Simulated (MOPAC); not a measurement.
Run report: SiBr2ClF, geometry relaxation

SiBr2ClF, SMILES F[Si](Cl)(Br)Br, computed with PM6, closed shell (MOPAC 23.2.5).

The atoms were displaced at random from an optimised geometry.

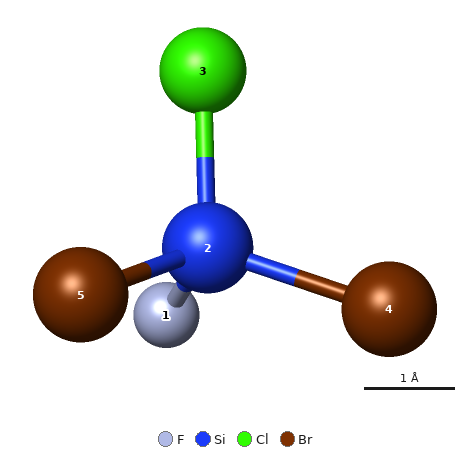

**Figure 1.** The starting structure (ball-and-stick view, seen at a tilt; atoms are numbered from 1 in the order of the input). Bond lengths as drawn: Br–Si 2.20 Å, Cl–Si 2.00 Å and F–Si 1.57 Å.

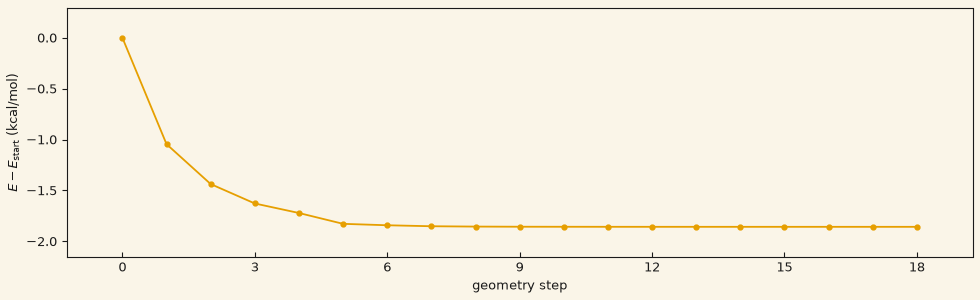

**Figure 2.** Progress of the relaxation, step by step (steps are counted from 0).

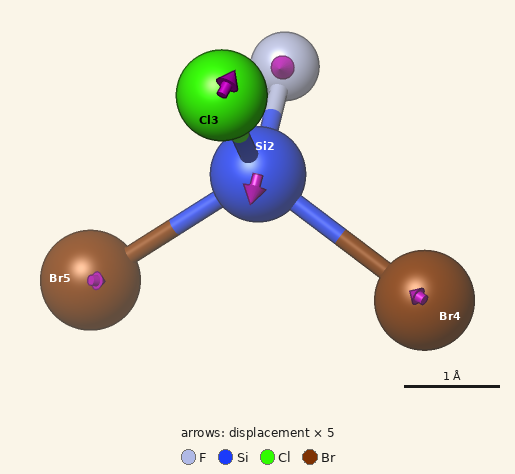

**Figure 3.** The starting structure with the displacements as pink arrows, magnified 5 times (ball-and-stick view, seen at a tilt). The two geometries are laid on each other by the best rigid fit. The atom that moves furthest after the best rigid fit is Si2 (0.069 Å). By element the largest moves are Si 0.069 Å, Cl 0.067 Å, F 0.067 Å, Br 0.044 Å. Among the contacts that change: Si2–Br4 2.200 → 2.135 Å, Si2–Cl3 1.997 → 2.011 Å, F1–Si2 1.574 → 1.583 Å. Among the angles that change: F1–Si2–Cl3 109.2° → 102.5°, Cl3–Si2–Br5 109.5° → 112.9°. Over 18 geometry steps the energy falls by 1.86 kcal/mol. Largest force component: 1.1 eV/Å at the start, 0.00036 eV/Å at the end. (Atoms are counted from 1 in the order of the input.)

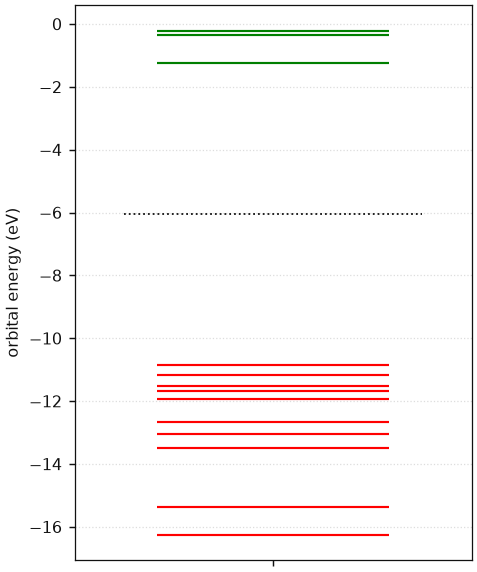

**Figure 4.** Orbital energies near the frontier; the dotted line parts filled from empty levels, and levels within 0.02 eV of each other stand side by side. Highest filled −10.84 eV, lowest empty −1.24 eV, 9.60 eV apart.

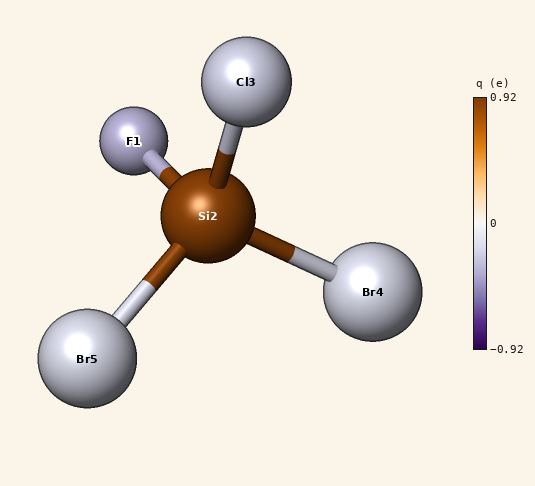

**Figure 5.** Mulliken charges, as the colour of each atom (ball-and-stick view, seen at an oblique angle; atoms are numbered from 1 in the order of the input). By element: F −0.33, Si +0.88, Cl −0.22 and Br −0.16 e.

These pictures come from the run below.

## Input (run.mop)
```
PM6 MULLIK CYCLES=300 GNORM=0.02 DISP GRADIENTS THREADS=1 AUX(PRECISION=6)
Br2ClFSi
F[Si](Cl)(Br)Br
F      0.856711    -1.080275     0.963049
Si     0.025166    -0.077117     0.080159
Cl    -1.505902     0.627268     1.151787
Br    -0.662089    -1.136361    -1.721204
Br     1.356785     1.578480    -0.474804
```

Command:
```bash
mopac run.mop
```

## Output
```
MOPAC v23.2.5
PM6 CALCULATION RESULTS

 *  PM6        - The PM6 Hamiltonian to be used
 *  THREADS=1  - MULTI-THREADING NOT USED
 *  CYCLES=    - DO A MAXIMUM OF 300 STEPS
 *  GNORM      - EXIT WHEN GRADIENT NORM DROPS BELOW 0.020
 *  AUX        - OUTPUT AUXILIARY INFORMATION
 *  GRADIENTS  - ALL GRADIENTS TO BE PRINTED
 *  DISP       - PRINT DISPERSION AND HYDROGEN BOND ENERGIES
 *  MULLIK     - THE MULLIKEN ANALYSIS TO BE PERFORMED
PM6 MULLIK CYCLES=300 GNORM=0.02 DISP GRADIENTS THREADS=1 AUX(PRECISION=6)
 Br2ClFSi
 F[Si](Cl)(Br)Br
   ATOM   CHEMICAL          X               Y               Z
  NUMBER   SYMBOL      (ANGSTROMS)     (ANGSTROMS)     (ANGSTROMS)

     1       F          0.85671100  *  -1.08027500  *   0.96304900  *
     2      Si          0.02516600  *  -0.07711700  *   0.08015900  *
     3      Cl         -1.50590200  *   0.62726800  *   1.15178700  *
     4      Br         -0.66208900  *  -1.13636100  *  -1.72120400  *
     5      Br          1.35678500  *   1.57848000  *  -0.47480400  *

          CARTESIAN COORDINATES

    NO.       ATOM           X           Y           Z

     1         F          0.8567     -1.0803      0.9630
     2        Si          0.0252     -0.0771      0.0802
     3        Cl         -1.5059      0.6273      1.1518
     4        Br         -0.6621     -1.1364     -1.7212
     5        Br          1.3568      1.5785     -0.4748

           Empirical Formula: F Si Cl Br2  =     5 atoms

      MOLECULAR POINT GROUP   :   Cs

      RHF CALCULATION, NO. OF DOUBLY OCCUPIED LEVELS = 16

          Geometry optimization using EF

          DIAGONAL MATRIX USED AS START HESSIAN

 CYCLE:     1 TIME:   0.008 TIME LEFT:  2.00D  GRAD.:    36.511 HEAT: -179.5234
 CYCLE:     2 TIME:   0.023 TIME LEFT:  2.00D  GRAD.:    27.601 HEAT: -180.5688
 CYCLE:     3 TIME:   0.008 TIME LEFT:  2.00D  GRAD.:    13.991 HEAT: -180.9608
 CYCLE:     4 TIME:   0.008 TIME LEFT:  2.00D  GRAD.:     7.205 HEAT: -181.1517
 CYCLE:     5 TIME:   0.008 TIME LEFT:  2.00D  GRAD.:     6.123 HEAT: -181.2452
 CYCLE:     6 TIME:   0.008 TIME LEFT:  2.00D  GRAD.:     3.562 HEAT: -181.3516
 CYCLE:     7 TIME:   0.008 TIME LEFT:  2.00D  GRAD.:     1.900 HEAT: -181.3657
 CYCLE:     8 TIME:   0.008 TIME LEFT:  2.00D  GRAD.:     1.492 HEAT: -181.3753
 CYCLE:     9 TIME:   0.008 TIME LEFT:  2.00D  GRAD.:     1.021 HEAT: -181.3787
 CYCLE:    10 TIME:   0.008 TIME LEFT:  2.00D  GRAD.:     0.545 HEAT: -181.3801
 CYCLE:    11 TIME:   0.008 TIME LEFT:  2.00D  GRAD.:     0.414 HEAT: -181.3805
 CYCLE:    12 TIME:   0.008 TIME LEFT:  2.00D  GRAD.:     0.225 HEAT: -181.3809
 CYCLE:    13 TIME:   0.008 TIME LEFT:  2.00D  GRAD.:     0.130 HEAT: -181.3810
 CYCLE:    14 TIME:   0.008 TIME LEFT:  2.00D  GRAD.:     0.095 HEAT: -181.3810
 CYCLE:    15 TIME:   0.008 TIME LEFT:  2.00D  GRAD.:     0.083 HEAT: -181.3810
 CYCLE:    16 TIME:   0.008 TIME LEFT:  2.00D  GRAD.:     0.074 HEAT: -181.3811
 CYCLE:    17 TIME:   0.008 TIME LEFT:  2.00D  GRAD.:     0.043 HEAT: -181.3811
 CYCLE:    18 TIME:   0.008 TIME LEFT:  2.00D  GRAD.:     0.027 HEAT: -181.3811
 CYCLE:    19 TIME:   0.008 TIME LEFT:  2.00D  GRAD.:     0.014 HEAT: -181.3811

     GRADIENT =  0.01353 IS LESS THAN CUTOFF =  0.02000

 -------------------------------------------------------------------------------
 PM6 MULLIK CYCLES=300 GNORM=0.02 DISP GRADIENTS THREADS=1 AUX(PRECISION=6)
 Br2ClFSi
 F[Si](Cl)(Br)Br

     GEOMETRY OPTIMISED USING EIGENVECTOR FOLLOWING (EF).
     SCF FIELD WAS ACHIEVED

                              PM6 CALCULATION

          FINAL HEAT OF FORMATION =       -181.38111 KCAL/MOL =    -758.89856 KJ/MOL

          TOTAL ENERGY            =     -29065.00927 KCAL/MOL = ELECTRONIC ENERGY + CORE-CORE REPULSION
          ENERGY OF ATOMS         =      28883.62816 KCAL/MOL
                              SUM =       -181.38111 KCAL/MOL
          DISPERSION ENERGY       =          0.00000 KCAL/MOL
                              SUM =       -181.38111 KCAL/MOL = FINAL HEAT OF FORMATION

          TOTAL ENERGY            =      -1260.37809 EV
          ELECTRONIC ENERGY       =      -3032.26371 EV
          CORE-CORE REPULSION     =       1771.88562 EV
          COSMO AREA              =        142.08 SQUARE ANGSTROMS
          COSMO VOLUME            =        137.41 CUBIC ANGSTROMS

          GRADIENT NORM           =          0.01353          =       0.00605 PER ATOM
          IONIZATION POTENTIAL    =         10.839369 EV
          HOMO LUMO ENERGIES (EV) =        -10.839 -1.241
          NO. OF FILLED LEVELS    =         16
          MOLECULAR WEIGHT        =        242.3449         POINT GROUP:  Cs

          MOLECULAR DIMENSIONS (Angstroms)

            Atom       Atom       Distance
           Br     5   Br     4     3.54144
           Cl     3   Br     4     2.96757
           Cl     3    F     1     2.15851

          SCF CALCULATIONS        =         21

          WALL-CLOCK TIME         =      0.180 SECONDS
          COMPUTATION TIME        =      0.155 SECONDS

       FINAL  POINT  AND  DERIVATIVES

   PARAMETER     ATOM    TYPE            VALUE        GRADIENT
      1          1  F    CARTESIAN X     0.793206     -0.001446  KCAL/ANGSTROM
      2          1  F    CARTESIAN Y    -1.040348     -0.003502  KCAL/ANGSTROM
      3          1  F    CARTESIAN Z     0.966319     -0.002254  KCAL/ANGSTROM
      4          2 Si    CARTESIAN X     0.019832      0.002788  KCAL/ANGSTROM
      5          2 Si    CARTESIAN Y    -0.033218     -0.001309  KCAL/ANGSTROM
      6          2 Si    CARTESIAN Z     0.021488      0.000889  KCAL/ANGSTROM
      7          3 Cl    CARTESIAN X    -1.500687      0.002894  KCAL/ANGSTROM
      8          3 Cl    CARTESIAN Y     0.577851     -0.000834  KCAL/ANGSTROM
      9          3 Cl    CARTESIAN Z     1.187573      0.002921  KCAL/ANGSTROM
     10          4 Br    CARTESIAN X    -0.635699     -0.006902  KCAL/ANGSTROM
     11          4 Br    CARTESIAN Y    -1.117428      0.008216  KCAL/ANGSTROM
     12          4 Br    CARTESIAN Z    -1.696601     -0.002458  KCAL/ANGSTROM
     13          5 Br    CARTESIAN X     1.361050      0.002666  KCAL/ANGSTROM
     14          5 Br    CARTESIAN Y     1.546969     -0.002571  KCAL/ANGSTROM
     15          5 Br    CARTESIAN Z    -0.490055      0.000902  KCAL/ANGSTROM

   ATOM   CHEMICAL          X               Y               Z
  NUMBER   SYMBOL      (ANGSTROMS)     (ANGSTROMS)     (ANGSTROMS)

     1       F          0.79320640  *  -1.04034802  *   0.96631937  *
     2      Si          0.01983211  *  -0.03321777  *   0.02148814  *
     3      Cl         -1.50068741  *   0.57785118  *   1.18757289  *
     4      Br         -0.63569949  *  -1.11742839  *  -1.69660121  *
     5      Br          1.36104991  *   1.54696891  *  -0.49005461  *

                             CARTESIAN COORDINATES

   1    F        0.793206400    -1.040348019     0.966319368
   2   Si        0.019832111    -0.033217775     0.021488139
   3   Cl       -1.500687414     0.577851177     1.187572889
   4   Br       -0.635699493    -1.117428392    -1.696601214
   5   Br        1.361049914     1.546968906    -0.490054610

           Empirical Formula: F Si Cl Br2  =     5 atoms

      MOLECULAR POINT GROUP   :   Cs

                  EIGENVALUES
 -41.17748 -28.20586 -28.09849 -26.49020 -19.07745 -16.34875 -16.26478 -15.37240
 -13.48699 -13.03504 -12.67945 -11.93832 -11.67170 -11.50779 -11.16443 -10.83937
  -1.24121  -0.36289  -0.20779  -0.04172   0.61963   0.71352   1.04755   1.25270
   3.19815  87.61225  87.73139  87.77164  88.18189  88.18341 111.25059 111.47034
 111.49627 112.73529 112.75910 113.33905 113.37034 114.32596 114.44050 114.60315

              NET ATOMIC CHARGES AND DIPOLE CONTRIBUTIONS

  ATOM NO.   TYPE          CHARGE      No. of ELECS.   s-Pop       p-Pop       d-Pop
    1          F          -0.292870        7.2929     1.93151     5.36136
    2         Si           0.646445        3.3536     0.97889     1.28224     1.09242
    3         Cl          -0.116269        7.1163     1.99236     5.12119     0.00273
    4         Br          -0.118616        7.1186     1.94858     5.16604     0.00400
    5         Br          -0.118690        7.1187     1.94859     5.16610     0.00400
 DIPOLE           X         Y         Z       TOTAL
 POINT-CHG.    -0.630     0.792    -0.710     1.236
 HYBRID         0.361    -0.187    -0.185     0.446
 SUM           -0.269     0.606    -0.895     1.113

          ATOMIC ORBITAL ELECTRON POPULATIONS

     Atom    s        px        py        pz      x^2-y^2     xz        z^2       yz        xy
    1  F   1.93151   1.81200   1.76975   1.77960
    2 Si   0.97889   0.43476   0.41637   0.43111   0.17608   0.24231   0.18507   0.24682   0.24214
    3 Cl   1.99236   1.59832   1.81604   1.70683   0.00044   0.00087   0.00041   0.00038   0.00063
    4 Br   1.94858   1.82400   1.76650   1.57554   0.00032   0.00084   0.00102   0.00125   0.00057
    5 Br   1.94859   1.70164   1.62252   1.84193   0.00080   0.00057   0.00048   0.00070   0.00146

           MULLIKEN POPULATION ANALYSIS

        MULLIKEN POPULATIONS AND CHARGES

      NO.  ATOM   POPULATION      CHARGE
        1    F     7.333179     -0.333179
        2   Si     3.124183      0.875817
        3   Cl     7.215399     -0.215399
        4   Br     7.163592     -0.163592
        5   Br     7.163647     -0.163647

 *                    *
 * JOB ENDED NORMALLY *
 *                    *

 TOTAL JOB TIME:             0.19 SECONDS

 == MOPAC DONE ==
```

## Trajectory as extended XYZ (Å, eV, eV/Å), 19 frames, from step=0 to step=18
```
5
Properties=species:S:1:pos:R:3:forces:R:3 step=0 energy=-7.78487
F     0.8567   -1.0803    0.9630   -0.2049   0.0476   0.0881
Si    0.0252   -0.0771    0.0802    0.1801   0.4413  -1.0995
Cl   -1.5059    0.6273    1.1518    0.0451  -0.2073   0.2065
Br   -0.6621   -1.1364   -1.7212    0.2675   0.2494   0.6355
Br    1.3568    1.5785   -0.4748   -0.2878  -0.5309   0.1694
5
Properties=species:S:1:pos:R:3:forces:R:3 step=1 energy=-7.83021
F     0.8525   -1.0779    0.9655   -0.5826   0.5549  -0.4639
Si    0.0283   -0.0622    0.0152    0.2588  -0.0555   0.5206
Cl   -1.5063    0.6197    1.1566    0.3096  -0.2786  -0.0875
Br   -0.6550   -1.1271   -1.6951    0.0673  -0.0265   0.0417
Br    1.3502    1.5643   -0.4668   -0.0531  -0.1944  -0.0109
5
Properties=species:S:1:pos:R:3:forces:R:3 step=2 energy=-7.84720
F     0.8380   -1.0542    0.9264   -0.0260  -0.1350   0.2708
Si    0.0341   -0.0541    0.0188   -0.1746   0.3141  -0.0232
Cl   -1.5020    0.6089    1.1440    0.1192  -0.1603   0.0740
Br   -0.6501   -1.1214   -1.6749   -0.0431  -0.1196  -0.2210
Br    1.3460    1.5495   -0.4617    0.1245   0.1009  -0.1006
5
Properties=species:S:1:pos:R:3:forces:R:3 step=3 energy=-7.85548
F     0.8351   -1.0553    0.9444   -0.1728   0.0704   0.0393
Si    0.0316   -0.0435    0.0260   -0.0004  -0.0501  -0.0954
Cl   -1.4992    0.6036    1.1511    0.0228  -0.0994   0.1221
Br   -0.6517   -1.1247   -1.6879    0.0471   0.0049   0.0103
Br    1.3486    1.5505   -0.4665    0.1032   0.0741  -0.0764
5
Properties=species:S:1:pos:R:3:forces:R:3 step=4 energy=-7.85954
F     0.8264   -1.0501    0.9552   -0.1670   0.0841  -0.0308
Si    0.0303   -0.0425    0.0224   -0.0155  -0.0451  -0.0186
Cl   -1.4989    0.5979    1.1609    0.0519  -0.0943   0.0602
Br   -0.6507   -1.1252   -1.6934    0.0631   0.0212   0.0518
Br    1.3525    1.5516   -0.4705    0.0676   0.0340  -0.0626
5
Properties=species:S:1:pos:R:3:forces:R:3 step=5 energy=-7.86415
F     0.8026   -1.0358    0.9714   -0.0575   0.0210  -0.0820
Si    0.0254   -0.0362    0.0160   -0.0025  -0.0371   0.0512
Cl   -1.4963    0.5796    1.1776   -0.0139  -0.0071   0.0150
Br   -0.6465   -1.1230   -1.6988    0.0588   0.0242   0.0555
Br    1.3611    1.5509   -0.4804    0.0151  -0.0010  -0.0396
5
Properties=species:S:1:pos:R:3:forces:R:3 step=6 energy=-7.86476
F     0.7987   -1.0350    0.9691   -0.0094  -0.0217  -0.0329
Si    0.0242   -0.0355    0.0165   -0.0157   0.0084   0.0216
Cl   -1.4972    0.5773    1.1795   -0.0219   0.0054   0.0156
Br   -0.6445   -1.1218   -1.6971    0.0418   0.0131   0.0264
Br    1.3623    1.5505   -0.4826    0.0051  -0.0051  -0.0307
5
Properties=species:S:1:pos:R:3:forces:R:3 step=7 energy=-7.86518
F     0.7955   -1.0369    0.9652    0.0186  -0.0351   0.0118
Si    0.0224   -0.0339    0.0182   -0.0160   0.0272  -0.0030
Cl   -1.4994    0.5760    1.1817   -0.0184   0.0112   0.0163
Br   -0.6412   -1.1202   -1.6948    0.0182   0.0024  -0.0079
Br    1.3631    1.5497   -0.4854   -0.0025  -0.0057  -0.0172
5
Properties=species:S:1:pos:R:3:forces:R:3 step=8 energy=-7.86532
F     0.7940   -1.0387    0.9641    0.0169  -0.0197   0.0171
Si    0.0213   -0.0325    0.0196   -0.0115   0.0145  -0.0065
Cl   -1.5011    0.5757    1.1841   -0.0062   0.0095   0.0089
Br   -0.6390   -1.1193   -1.6945    0.0083   0.0030  -0.0126
Br    1.3634    1.5490   -0.4876   -0.0076  -0.0072  -0.0069
5
Properties=species:S:1:pos:R:3:forces:R:3 step=9 energy=-7.86539
F     0.7934   -1.0406    0.9646   -0.0008   0.0091   0.0027
Si    0.0202   -0.0317    0.0212   -0.0027  -0.0103   0.0006
Cl   -1.5024    0.5763    1.1868    0.0103   0.0025  -0.0025
Br   -0.6369   -1.1183   -1.6954    0.0033   0.0065  -0.0034
Br    1.3631    1.5481   -0.4898   -0.0102  -0.0078   0.0025
5
Properties=species:S:1:pos:R:3:forces:R:3 step=10 energy=-7.86540
F     0.7938   -1.0402    0.9651   -0.0016   0.0063   0.0010
Si    0.0203   -0.0321    0.0211   -0.0023  -0.0079   0.0011
Cl   -1.5020    0.5765    1.1865    0.0076   0.0023  -0.0012
Br   -0.6370   -1.1182   -1.6956    0.0044   0.0051  -0.0017
Br    1.3627    1.5480   -0.4895   -0.0080  -0.0058   0.0008
5
Properties=species:S:1:pos:R:3:forces:R:3 step=11 energy=-7.86542
F     0.7944   -1.0392    0.9670   -0.0044  -0.0026  -0.0043
Si    0.0201   -0.0335    0.0213    0.0005   0.0018   0.0033
Cl   -1.5010    0.5772    1.1868    0.0004   0.0005   0.0009
Br   -0.6366   -1.1173   -1.6966    0.0041  -0.0014   0.0025
Br    1.3614    1.5468   -0.4897   -0.0006   0.0017  -0.0024
5
Properties=species:S:1:pos:R:3:forces:R:3 step=12 energy=-7.86542
F     0.7940   -1.0396    0.9666   -0.0030  -0.0010  -0.0017
Si    0.0199   -0.0331    0.0215    0.0003  -0.0001   0.0011
Cl   -1.5013    0.5771    1.1871    0.0020   0.0008   0.0003
Br   -0.6363   -1.1173   -1.6964    0.0025  -0.0006   0.0010
Br    1.3616    1.5469   -0.4900   -0.0019   0.0008  -0.0006
5
Properties=species:S:1:pos:R:3:forces:R:3 step=13 energy=-7.86543
F     0.7937   -1.0398    0.9664   -0.0018  -0.0005   0.0001
Si    0.0198   -0.0330    0.0216    0.0003  -0.0008  -0.0004
Cl   -1.5014    0.5771    1.1873    0.0022   0.0010   0.0000
Br   -0.6360   -1.1172   -1.6964    0.0011  -0.0007   0.0000
Br    1.3615    1.5468   -0.4902   -0.0019   0.0011   0.0003
5
Properties=species:S:1:pos:R:3:forces:R:3 step=14 energy=-7.86543
F     0.7936   -1.0399    0.9664   -0.0012  -0.0007   0.0006
Si    0.0198   -0.0330    0.0217    0.0003  -0.0003  -0.0007
Cl   -1.5013    0.5772    1.1875    0.0019   0.0008  -0.0002
Br   -0.6358   -1.1171   -1.6964    0.0005  -0.0011  -0.0003
Br    1.3614    1.5467   -0.4903   -0.0015   0.0012   0.0006
5
Properties=species:S:1:pos:R:3:forces:R:3 step=15 energy=-7.86543
F     0.7932   -1.0402    0.9665    0.0003  -0.0011   0.0010
Si    0.0197   -0.0332    0.0216    0.0002   0.0015  -0.0006
Cl   -1.5009    0.5777    1.1878    0.0003   0.0003  -0.0004
Br   -0.6355   -1.1171   -1.6966   -0.0006  -0.0016  -0.0006
Br    1.3610    1.5467   -0.4903   -0.0002   0.0010   0.0006
5
Properties=species:S:1:pos:R:3:forces:R:3 step=16 energy=-7.86543
F     0.7932   -1.0403    0.9664    0.0003  -0.0005   0.0006
Si    0.0198   -0.0332    0.0216    0.0000   0.0008  -0.0004
Cl   -1.5008    0.5778    1.1877    0.0001   0.0001  -0.0003
Br   -0.6356   -1.1173   -1.6966   -0.0003  -0.0011  -0.0003
Br    1.3610    1.5468   -0.4902   -0.0001   0.0006   0.0004
5
Properties=species:S:1:pos:R:3:forces:R:3 step=17 energy=-7.86543
F     0.7932   -1.0404    0.9663   -0.0001   0.0006  -0.0001
Si    0.0199   -0.0332    0.0214   -0.0003  -0.0005   0.0001
Cl   -1.5007    0.5779    1.1875   -0.0001   0.0001   0.0000
Br   -0.6358   -1.1175   -1.6966    0.0007   0.0001   0.0003
Br    1.3611    1.5470   -0.4900   -0.0002  -0.0001  -0.0002
5
Properties=species:S:1:pos:R:3:forces:R:3 step=18 energy=-7.86543
F     0.7932   -1.0403    0.9663    0.0001   0.0002   0.0001
Si    0.0198   -0.0332    0.0215   -0.0001   0.0001   0.0000
Cl   -1.5007    0.5779    1.1876   -0.0001   0.0000  -0.0001
Br   -0.6357   -1.1174   -1.6966    0.0003  -0.0004   0.0001
Br    1.3611    1.5470   -0.4901   -0.0001   0.0001   0.0000
```

## Summary

- outcome: converged
- total energy: −46.318040 hartree
- dispersion energy: 0.000000 hartree
- heat of formation: −181.38 kcal/mol
- basis functions: 40
- largest force: 0.000 eV/Å
- HOMO: −10.84 eV
- LUMO: −1.24 eV
- dipole moment: 1.11 D
- hardware: 1 thread of Arm Neoverse N1, 16 GiB of memory available, shared host
- peak memory: 0.091 GiB

## Notes

MOPAC's energies along a path are heats of formation.
